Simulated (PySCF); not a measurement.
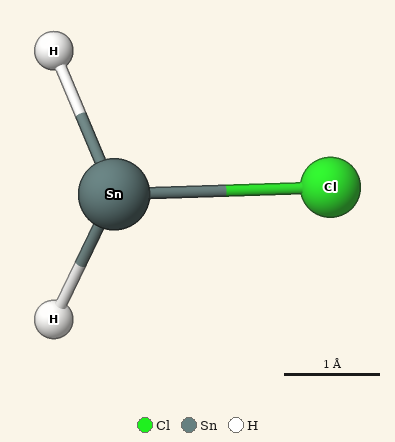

The structure as given in the input (ball-and-stick view, seen on its broad side). Sticks mark near contacts.

**Single-point calculation of SnH2Cl (charge +1)**

SnH2Cl, charge +1, computed with CASSCF/def2-SVP, RHF, core potentials def2-svp (PySCF 2.14.0).

The geometry is that of the parent species in another charge or spin state. The geometry comes from this level: PBE0-D4/def2-TZVP.

**Log**
```
PySCF version 2.14.0

[INPUT] num. atoms = 4
[INPUT] num. electrons = 40
[INPUT] charge = 1
[INPUT] spin (= nelec alpha-beta = 2S) = 0
[INPUT] symmetry False subgroup None
[INPUT] Mole.unit = angstrom
[INPUT] Symbol           X                Y                Z      unit          X                Y                Z       unit  Magmom
[INPUT]  1 Cl    -1.882600000000   0.398400000000  -0.585000000000 AA   -3.557598402106   0.752866888027  -1.105489782871 Bohr   0.0
[INPUT]  2 Sn     0.380000000000  -0.179600000000  -0.397100000000 AA    0.718095927335  -0.339394811972  -0.750410244065 Bohr   0.0
[INPUT]  3 H      0.412500000000  -1.500000000000   0.709600000000 AA    0.779512026383  -2.834589186848   1.340949657991 Bohr   0.0
[INPUT]  4 H      1.145500000000   1.221000000000   0.252100000000 AA    2.164681275689   2.307355598094   0.476399956003 Bohr   0.0

nuclear repulsion = 103.71434907497
number of shells = 24
number of NR pGTOs = 111
number of NR cGTOs = 54
basis = def2-svp
ecp = {'Sn': 'def2-svp'}

******** <class 'pyscf.scf.hf.RHF'> ********
method = RHF
initial guess = minao
damping factor = 0
level_shift factor = 0
DIIS = <class 'pyscf.scf.diis.CDIIS'>
diis_start_cycle = 1
diis_space = 8
diis_damp = 0
SCF conv_tol = 1e-10
SCF conv_tol_grad = None
SCF max_cycles = 50
direct_scf = True
direct_scf_tol = 1e-13
Set gradient conv threshold to 1e-05
Initial guess from minao.
init E= -650.39208045201
  HOMO = -0.769099532907092  LUMO = -0.699762590105586  gap/eV = 1.88675
cycle= 1 E= -673.01102893131  delta_E= -22.6  |g|= 1.53  |ddm|= 6.03
  HOMO = -0.559008397440451  LUMO = -0.193661027678544  gap/eV = 9.94161
cycle= 2 E= -673.449834842801  delta_E= -0.439  |g|= 0.703  |ddm|=  2.8
  HOMO = -0.616794087389198  LUMO = -0.293587591663822  gap/eV = 8.79490
cycle= 3 E= -673.552896626427  delta_E= -0.103  |g|= 0.0604  |ddm|= 0.781
  HOMO = -0.650046371951771  LUMO = -0.29267831506376  gap/eV = 9.72448
cycle= 4 E= -673.555353584921  delta_E= -0.00246  |g|= 0.0262  |ddm|= 0.119
  HOMO = -0.644000115826402  LUMO = -0.291834474625176  gap/eV = 9.58292
cycle= 5 E= -673.55598904316  delta_E= -0.000635  |g|= 0.0111  |ddm|= 0.0584
  HOMO = -0.644089385713524  LUMO = -0.291043145042742  gap/eV = 9.60688
cycle= 6 E= -673.556256365677  delta_E= -0.000267  |g|= 0.00422  |ddm|= 0.0487
  HOMO = -0.643271966777504  LUMO = -0.291080594558323  gap/eV = 9.58362
cycle= 7 E= -673.55629550642  delta_E= -3.91e-05  |g|= 0.000784  |ddm|= 0.0237
  HOMO = -0.64341014410441  LUMO = -0.291116804342089  gap/eV = 9.58639
cycle= 8 E= -673.556296352809  delta_E= -8.46e-07  |g|= 0.000198  |ddm|= 0.00343
  HOMO = -0.643418825102526  LUMO = -0.291094278087193  gap/eV = 9.58724
cycle= 9 E= -673.556296393209  delta_E= -4.04e-08  |g|= 6.25e-05  |ddm|= 0.000598
  HOMO = -0.643421558587088  LUMO = -0.291099727658867  gap/eV = 9.58717
cycle= 10 E= -673.556296398426  delta_E= -5.22e-09  |g|= 1.76e-05  |ddm|= 0.000237
  HOMO = -0.643418365925843  LUMO = -0.29110166683742  gap/eV = 9.58703
cycle= 11 E= -673.556296398905  delta_E= -4.79e-10  |g|= 4.72e-06  |ddm|= 7.25e-05
  HOMO = -0.643417463701366  LUMO = -0.291101371985313  gap/eV = 9.58701
cycle= 12 E= -673.556296398943  delta_E= -3.81e-11  |g|= 1.7e-06  |ddm|= 1.84e-05
  HOMO = -0.643417070774894  LUMO = -0.291101587646821  gap/eV = 9.58699
```

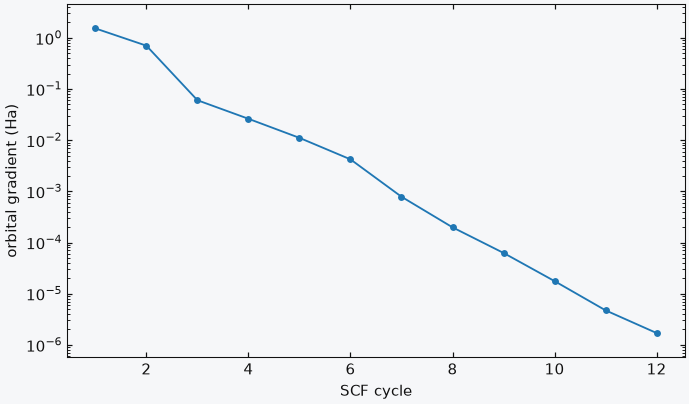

Convergence of the self-consistent field: orbital gradient against the SCF cycle. The residual falls at every step.

```
Extra cycle  E= -673.556296398943  delta_E= -1.14e-13  |g|= 7.98e-07  |ddm|= 3.63e-06
converged SCF energy = -673.556296398943

******** <class 'pyscf.mp.ump2.UMP2'> ********
nocc = (np.int64(20), np.int64(20)), nmo = (54, 54)
E(UMP2) = -673.814206516045  E_corr = -0.25791011710158
E(SCS-UMP2) = -673.811214739841  E_corr = -0.254918340898249
E_corr(same-spin) = -0.0629697687965161
E_corr(oppo-spin) = -0.194940348305064
natural occupations [2.0000e+00 1.9999e+00 1.9998e+00 1.9998e+00 1.9997e+00 1.9997e+00
 1.9995e+00 1.9995e+00 1.9994e+00 1.9979e+00 1.9979e+00 1.9979e+00
 1.9978e+00 1.9978e+00 1.9868e+00 1.9736e+00 1.9700e+00 1.9657e+00
 1.9634e+00 1.9529e+00 3.9300e-02 2.2300e-02 1.8700e-02 1.7400e-02
 1.1500e-02 1.1400e-02 1.0600e-02 1.0500e-02 9.9000e-03 8.1000e-03
 6.1000e-03 5.6000e-03 4.6000e-03 4.1000e-03 3.8000e-03 3.0000e-03
 2.6000e-03 2.1000e-03 1.9000e-03 1.8000e-03]

******** <class 'pyscf.mcscf.mc1step.CASSCF'> ********
CAS (4e+4e, 9o), ncore = 16, nvir = 29
max_cycle_macro = 50
max_cycle_micro = 4
conv_tol = 1e-07
conv_tol_grad = None
orbital rotation max_stepsize = 0.02
orbital rotation threshold for CI restart = 0.01
augmented hessian ah_max_cycle = 30
augmented hessian ah_conv_tol = 1e-12
augmented hessian ah_linear dependence = 1e-14
augmented hessian ah_level shift = 1e-08
augmented hessian ah_start_tol = 2.5
augmented hessian ah_start_cycle = 3
augmented hessian ah_grad_trust_region = 3
kf_trust_region = 3
kf_interval = 4
ci_response_space = 4
ci_grad_trust_region = 3
with_dep4 0
natorb = True
canonicalization = True
sorting_mo_energy = False
ao2mo_level = 2
internal_rotation = False
******** <class 'pyscf.fci.addons.SpinPenaltyFCISolver'> ********
max. cycles = 50
conv_tol = 1e-08
davidson only = True
linear dependence = 1e-12
level shift = 0.001
max iter space = 12
nroots = 1
pspace_size = 400
spin = None
CASCI E = -673.619740572524  S^2 = 0.0000000
Set conv_tol_grad to 0.000316228
macro iter   1 ( 21 JK    4 micro), CASSCF E = -673.633441674930  dE = -1.37011024e-02  S^2 = 0.0000000
               |grad[o]|=0.0622  |grad[c]|=0.0308  |ddm|=0.0292  |maxRot[o]|=0.313
macro iter   2 ( 19 JK    4 micro), CASSCF E = -673.636365450687  dE = -2.92377576e-03  S^2 = 0.0000000
               |grad[o]|=0.0212  |grad[c]|=0.00875  |ddm|=0.018  |maxRot[o]|=0.212
macro iter   3 ( 18 JK    4 micro), CASSCF E = -673.636445807647  dE = -8.03569600e-05  S^2 = 0.0000000
               |grad[o]|=0.00413  |grad[c]|=0.00179  |ddm|=0.0053  |maxRot[o]|=0.0356
macro iter   4 ( 15 JK    3 micro), CASSCF E = -673.636449742009  dE = -3.93436244e-06  S^2 = 0.0000000
               |grad[o]|=0.000634  |grad[c]|=0.000734  |ddm|=0.000862  |maxRot[o]|=0.00971
macro iter   5 (  5 JK    1 micro), CASSCF E = -673.636450175827  dE = -4.33818400e-07  S^2 = 0.0000000
               |grad[o]|=0.000144  |grad[c]|=0.000607  |ddm|=0.000107  |maxRot[o]|=0.0022
macro iter   6 (  7 JK    1 micro), CASSCF E = -673.636450473897  dE = -2.98069949e-07  S^2 = 0.0000000
               |grad[o]|=9.9e-05  |grad[c]|=0.000506  |ddm|=6.85e-05  |maxRot[o]|=0.00186
macro iter   7 (  8 JK    1 micro), CASSCF E = -673.636450680556  dE = -2.06658342e-07  S^2 = 0.0000000
               |grad[o]|=7.11e-05  |grad[c]|=0.000423  |ddm|=4.24e-05  |maxRot[o]|=0.00155
macro iter   8 (  5 JK    1 micro), CASSCF E = -673.636450825284  dE = -1.44728233e-07  S^2 = 0.0000000
               |grad[o]|=5.7e-05  |grad[c]|=0.000354  |ddm|=3.38e-05  |maxRot[o]|=0.00131
macro iter   9 (  6 JK    1 micro), CASSCF E = -673.636450925420  dE = -1.00135708e-07  S^2 = 0.0000000
               |grad[o]|=4.65e-05  |grad[c]|=0.000295  |ddm|=2.34e-05  |maxRot[o]|=0.00109
macro iter  10 (  3 JK    1 micro), CASSCF E = -673.636450995731  dE = -7.03116712e-08  S^2 = 0.0000000
               |grad[o]|=3.76e-05  |grad[c]|=0.000247  |ddm|=1.77e-05  |maxRot[o]|=0.000915
1-step CASSCF converged in  10 macro (107 JK  21 micro) steps
CASSCF canonicalization
Natural occ [1.98257116 1.98117599 1.96888808 1.96177995 0.04311492 0.02019163
 0.01705005 0.01468127 0.01054695]
Natural orbital (expansion on meta-Lowdin AOs) in CAS space
               #1        #2        #3        #4        #5
0 Cl 1s          0.00004  -0.00000  -0.00002   0.00004  -0.00006
0 Cl 2s          0.00036  -0.00174  -0.01989   0.00033   0.00057
0 Cl 3s          0.00191  -0.01182  -0.38224   0.00182   0.07624
0 Cl 4s         -0.00062   0.01837   0.04976  -0.00007   0.09431
0 Cl 2px        -0.00579  -0.00528  -0.01117  -0.00076   0.00039
0 Cl 2py        -0.02087  -0.00158   0.00305  -0.00221  -0.00008
0 Cl 2pz         0.00348  -0.01764   0.00038   0.00034  -0.00033
0 Cl 3px         0.25150   0.18040   0.80633   0.05211   0.28585
0 Cl 3py         0.92801   0.11281  -0.23527   0.18737  -0.09661
0 Cl 3pz        -0.15532   0.95453  -0.11241  -0.03078  -0.10178
0 Cl 4px         0.00163   0.00945   0.02353  -0.00461  -0.04908
0 Cl 4py         0.00825  -0.00012  -0.00658  -0.01702   0.02043
0 Cl 4pz        -0.00129   0.01437  -0.00785   0.00247   0.04344
0 Cl 3dxy        0.03202   0.00067  -0.02685  -0.00850   0.08275
0 Cl 3dyz        0.00365  -0.00972   0.00140  -0.00204  -0.02537
0 Cl 3dz^2      -0.00049  -0.00264  -0.03082   0.00038   0.07223
0 Cl 3dxz       -0.00516   0.03971  -0.00495   0.00106   0.08410
0 Cl 3dx2-y2     0.01790   0.01217   0.04610  -0.00429  -0.11458
1 Sn 4s         -0.00000  -0.00112   0.00347  -0.00000  -0.02094
1 Sn 5s         -0.00029   0.04361  -0.21334  -0.00056   0.57847
1 Sn 6s          0.00021   0.01998   0.03967  -0.00112  -0.02199
1 Sn 7s         -0.00007  -0.01839   0.00353   0.00070  -0.03635
1 Sn 4px        -0.00100   0.01054   0.00139  -0.00230  -0.02797
1 Sn 4py        -0.00643   0.00387   0.00759   0.01396   0.00094
1 Sn 4pz        -0.02388  -0.00511   0.00069   0.05180  -0.00083
1 Sn 5px        -0.00859   0.04383  -0.04369   0.02677   0.07110
1 Sn 5py        -0.00109   0.00412   0.01052   0.00337  -0.00121
1 Sn 5pz         0.00431   0.00097   0.00274  -0.01222   0.00277
1 Sn 6px        -0.00629   0.03420  -0.04260   0.02591   0.04341
1 Sn 6py         0.02867  -0.05589  -0.17650  -0.06600  -0.07085
1 Sn 6pz        -0.11060  -0.03820  -0.03310   0.24803  -0.02020
1 Sn 7px        -0.01753   0.13161  -0.08431   0.03617  -0.00403
1 Sn 7py        -0.00930   0.02257   0.08503   0.04108  -0.05398
1 Sn 7pz         0.03440   0.00928   0.01673  -0.15138  -0.00306
1 Sn 4dxy       -0.00564   0.01966   0.00097  -0.11270  -0.04125
1 Sn 4dyz       -0.00053   0.02515   0.00694  -0.03272   0.05604
1 Sn 4dz^2       0.01388  -0.08425   0.01451  -0.01713   0.02602
1 Sn 4dxz        0.04576  -0.01542  -0.03590   0.02321   0.08464
1 Sn 4dx2-y2     0.00441  -0.00235  -0.00477  -0.00676  -0.00178
1 Sn 5dxy       -0.01512   0.00948  -0.00463   0.02043   0.00804
1 Sn 5dyz       -0.00385   0.00694  -0.00436   0.00668   0.00488
1 Sn 5dz^2      -0.00153   0.03951  -0.02105  -0.00872   0.07002
1 Sn 5dxz       -0.01358   0.00343  -0.00354  -0.01290  -0.05209
1 Sn 5dx2-y2     0.04854   0.01545  -0.01058   0.02010  -0.03275
2 H 1s          -0.11918   0.02373  -0.11124   0.64273   0.47809
2 H 2s          -0.01515   0.01550  -0.03105   0.05436  -0.05750
2 H 2px          0.00608  -0.00766  -0.01242  -0.00419  -0.02854
2 H 2py         -0.01162   0.01110  -0.01710   0.04614   0.01955
2 H 2pz          0.01541   0.00119   0.00990  -0.05682  -0.03445
3 H 1s           0.11585   0.02285  -0.11253  -0.64713   0.48173
3 H 2s           0.01601   0.01550  -0.03152  -0.05642  -0.05631
3 H 2px         -0.01271  -0.01222  -0.00303   0.03153  -0.03639
3 H 2py         -0.01215  -0.00541   0.02486   0.05312  -0.01242
3 H 2pz         -0.01188   0.00355   0.00407   0.04030  -0.02918
               #6        #7        #8        #9
0 Cl 1s          0.00012  -0.00001  -0.00007  -0.00000
0 Cl 2s         -0.00063  -0.00049  -0.00059  -0.00000
0 Cl 3s         -0.02571  -0.01728  -0.00341  -0.00002
0 Cl 4s         -0.04864  -0.01136   0.00742   0.00010
0 Cl 2px        -0.00090   0.00006   0.00023   0.00001
0 Cl 2py         0.00029  -0.00006  -0.00018   0.00003
0 Cl 2pz        -0.00010   0.00009   0.00008  -0.00000
0 Cl 3px        -0.18660  -0.03742   0.01669   0.00047
0 Cl 3py         0.05147  -0.00983   0.06924   0.00176
0 Cl 3pz         0.01810  -0.12785  -0.01282  -0.00030
0 Cl 4px         0.29205   0.05755  -0.08769  -0.01272
0 Cl 4py        -0.08620   0.03994  -0.34982  -0.04754
0 Cl 4pz        -0.04139   0.34401   0.06072   0.00804
0 Cl 3dxy       -0.27541   0.01367  -0.69778   0.07610
0 Cl 3dyz        0.03419  -0.17039  -0.06519   0.91153
0 Cl 3dz^2      -0.27003  -0.03615   0.00741  -0.27275
0 Cl 3dxz       -0.09356   0.70223   0.11893   0.24618
0 Cl 3dx2-y2     0.44118   0.20704  -0.39446  -0.13783
1 Sn 4s         -0.00276   0.00285   0.00000   0.00000
1 Sn 5s          0.05058  -0.03891   0.00040  -0.00000
1 Sn 6s          0.10141   0.05080  -0.00108   0.00004
1 Sn 7s         -0.08450  -0.04218   0.00047  -0.00002
1 Sn 4px        -0.02651   0.00678   0.00020  -0.00010
1 Sn 4py         0.08910   0.01723   0.00421   0.00029
1 Sn 4pz        -0.01761  -0.01092   0.01566   0.00107
1 Sn 5px        -0.04001   0.08624   0.00699   0.00078
1 Sn 5py        -0.04302  -0.00616  -0.00276  -0.00016
1 Sn 5pz        -0.00780  -0.00457   0.00987   0.00060
1 Sn 6px        -0.09014   0.10087   0.00670   0.00009
1 Sn 6py        -0.49250  -0.11228  -0.05333  -0.00880
1 Sn 6pz        -0.09542  -0.09383   0.25116   0.03333
1 Sn 7px        -0.20868   0.38032   0.04951   0.00567
1 Sn 7py         0.29884   0.10126  -0.00024  -0.00107
1 Sn 7pz         0.07041   0.03303   0.00339   0.00396
1 Sn 4dxy       -0.02665   0.03150   0.05627   0.02921
1 Sn 4dyz        0.01035   0.02279   0.01492   0.00876
1 Sn 4dz^2       0.04181  -0.11207  -0.01028   0.00820
1 Sn 4dxz        0.05773  -0.03120  -0.06858   0.00537
1 Sn 4dx2-y2    -0.00096  -0.00236   0.00745   0.00025
1 Sn 5dxy       -0.02488   0.04824   0.04372   0.06050
1 Sn 5dyz        0.04589   0.06762   0.00696   0.01804
1 Sn 5dz^2      -0.07000   0.22155   0.03257  -0.01646
1 Sn 5dxz        0.04759   0.04106   0.11806  -0.00965
1 Sn 5dx2-y2    -0.01878   0.08855  -0.30744  -0.00334
2 H 1s           0.13056  -0.04457  -0.06440  -0.00381
2 H 2s          -0.11035   0.05100   0.03066  -0.00927
2 H 2px         -0.04281  -0.01229  -0.00683   0.00025
2 H 2py         -0.03441   0.01273   0.00068  -0.00170
2 H 2pz          0.00653   0.00822  -0.00127  -0.00134
3 H 1s           0.13286  -0.04591   0.06946   0.00381
3 H 2s          -0.11102   0.05103  -0.03353   0.00942
3 H 2px         -0.01963  -0.01417   0.01375  -0.00082
3 H 2py          0.05000  -0.00702   0.00624  -0.00068
3 H 2pz         -0.00818   0.00806   0.01033   0.00189
<CAS-nat-orb|mo-hf>  17     17       0.63759202
<CAS-nat-orb|mo-hf>  17     20       0.76987158
<CAS-nat-orb|mo-hf>  18     19       0.98713036
<CAS-nat-orb|mo-hf>  19     18       0.87977418
<CAS-nat-orb|mo-hf>  20     17      -0.76941539
<CAS-nat-orb|mo-hf>  20     20       0.63755184
<CAS-nat-orb|mo-hf>  21     21      -0.72188687
<CAS-nat-orb|mo-hf>  21     24      -0.55265361
<CAS-nat-orb|mo-hf>  22     22      -0.53203691
<CAS-nat-orb|mo-hf>  22     28      -0.45384687
<CAS-nat-orb|mo-hf>  22     35      -0.48651858
<CAS-nat-orb|mo-hf>  23     24       0.42131881
<CAS-nat-orb|mo-hf>  23     30      -0.43245268
<CAS-nat-orb|mo-hf>  23     39       0.43210915
<CAS-nat-orb|mo-hf>  23     43      -0.45492279
<CAS-nat-orb|mo-hf>  24     29       0.50731122
<CAS-nat-orb|mo-hf>  24     40      -0.54151998
<CAS-nat-orb|mo-hf>  24     42       0.49368521
<CAS-nat-orb|mo-hf>  25     38       0.92275276
CASSCF energy = -673.636450995731
CASCI E = -673.636450995731  E(CI) = -14.7733688555551  S^2 = 0.0000000
E(CASSCF) = -673.636450996
```

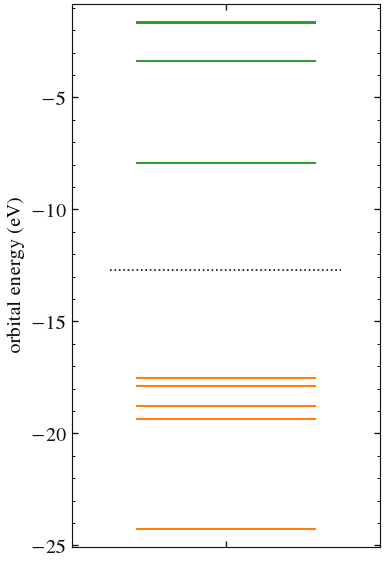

Orbital energies near the frontier (SCF reference); the dotted line parts filled from empty levels, and levels within 0.02 eV of each other stand side by side. Highest filled −17.51 eV, lowest empty −7.92 eV, 9.59 eV apart.

This output came from the following input.

**Input file (job.py)**
```python
import numpy
from pyscf import gto, scf, mp, mcscf

mol = gto.M(
    atom='''
Cl  -1.882600   0.398400  -0.585000
Sn   0.380000  -0.179600  -0.397100
H    0.412500  -1.500000   0.709600
H    1.145500   1.221000   0.252100
''',
    verbose=4,
    basis='def2-svp',
    charge=1,
    max_memory=1860,
    ecp={'Sn': 'def2-svp'},
)

myscf = scf.RHF(mol)
myscf.conv_tol = 1e-10
myscf.kernel()
if not myscf.converged:
    myscf = myscf.newton().run(myscf.mo_coeff, myscf.mo_occ)

pt = mp.MP2(scf.addons.convert_to_uhf(myscf)).run()
noons, natorbs = mcscf.addons.make_natural_orbitals(pt)
print('natural occupations', numpy.round(noons[:40], 4))
cas = mcscf.CASSCF(myscf, 9, 8)
cas.fix_spin_(ss=0.0)
cas.natorb = True
cas.kernel(natorbs)
e_final = cas.e_tot
print('E(%s) = %.9f' % ('CASSCF', e_final))
```

Launch command:
```bash
OMP_NUM_THREADS=1 python job.py
```

**Summary**

- outcome: converged
- total energy: −673.636451 hartree
- SCF energy: −673.556296 hartree
- CASSCF energy: −673.636451 hartree
- correlation energy: −0.080155 hartree
- basis functions: 54
- HOMO of the SCF reference: −17.51 eV
- LUMO of the SCF reference: −7.92 eV
- hardware: 1 thread of Intel Xeon (Sapphire Rapids), 16 GiB of memory available, shared host
- wall time: 5.4 s
- peak memory: 0.16 GiB

The record of the run, not the program, notes: dipole of an ion depends on the origin.
